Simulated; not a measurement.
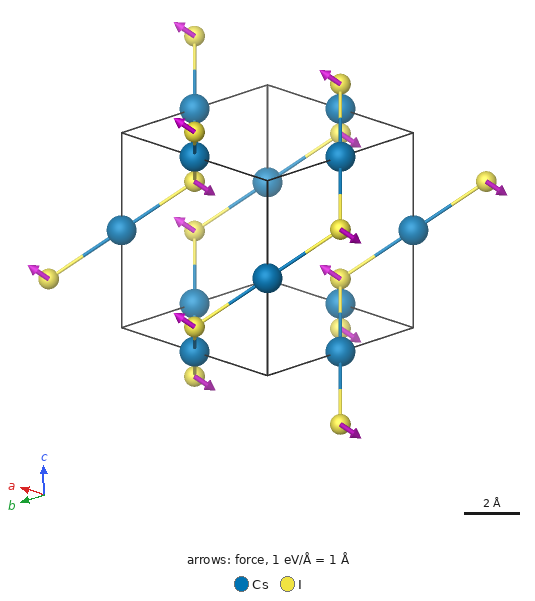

Starting geometry of crystalline Cs3I2 (a generated structure, set up in R-3m) (coarse preliminary run) with the computed forces as purple arrows. Style: ball-and-stick. Shown: the cell of the calculation, from a free direction.

These are results of DFT PBE, scalar-relativistic, plane waves, PAW, not measurements. Set-up: plane-wave cutoff 420 eV; k-point mesh 2 × 2 × 2; occupations gaussian; smearing width 0.1 eV; no spin polarisation; cell and atoms relaxed; force threshold 0.04 eV/Å; at most 70 steps.

**What follows when this structure is relaxed?**

It isn't relaxed: the largest force vector, on I atoms, is 0.95 eV/Å. The atoms end up moving mostly along the starting forces (cosine between the two patterns 1.00). The largest moves relative to the cell, 1.40 Å, are those of I atoms. Cs stays in place. The drawn cell changes as follows: a = b = c 7.600 → 7.211 Å (−5.1 %), α 90.0° → 81.0°, β 90.0° → 81.0°, γ 90.0° → 81.0°; the volume changes by −17.4 %. Near-neighbour distances that change, for instance: Cs–I 3.291 → 3.743 Å. Among the angles between lasting bonds that change: Cs–I–Cs 109.5° → 77.5°. The space group stays R-3m (No. 166). Over 9 accepted moves (10 points after the start) the energy falls by 1.144 eV per cell of the calculation. Largest force component: 0.95 eV/Å at the start, 0.0081 eV/Å at the end. Pressure: 2.24 GPa at the start and 0.02 GPa at the end. The SCF was repeated once at an unchanged geometry on a basis and grid sized afresh for the cell, which shifted the energy by 0.9 meV per cell of the calculation at most. Cost: 60 s on 1 thread of Intel(R) Xeon(R) Platinum 8259CL CPU @ 2.50GHz (Skylake/Cascade Lake), on a shared host, peak memory 0.64 GiB.

Limits of the set-up: the k-point mesh may be coarse for a cell with partly filled bands.
